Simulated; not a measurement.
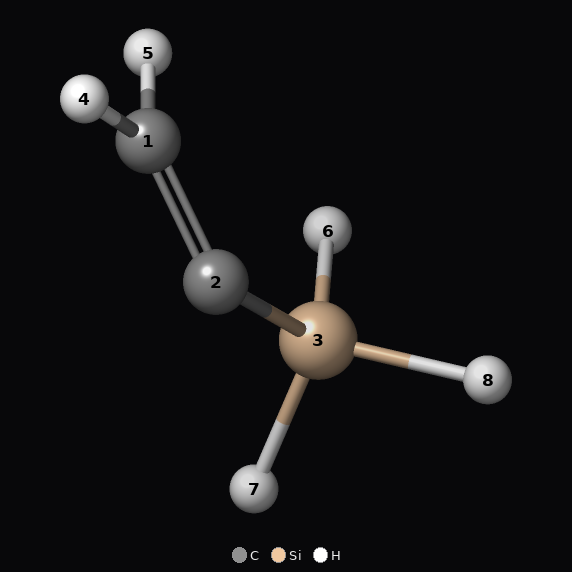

The atoms are numbered. The species has charge −1 and is a spin singlet. The geometry was computed by an optimisation with PBE0-D4/def2-TZVPD. No frequency run is at hand to confirm it as a minimum.

Which atoms are bonded, and how long are the bonds?

| bond | length (Å) | order |
| --- | --- | --- |
| C1–C2 | 1.340 | double |
| C1–H4 | 1.103 | single |
| C1–H5 | 1.110 | single |
| C2–Si3 | 1.818 | single |
| Si3–H6 | 1.538 | single |
| Si3–H7 | 1.509 | single |
| Si3–H8 | 1.509 | single |

The PBE0-D4/def2-TZVPD relaxation behind this (8 atoms in its input) took 35 s of wall time on 2 threads of Arm Neoverse V1. The host was shared, and the program was a development build.
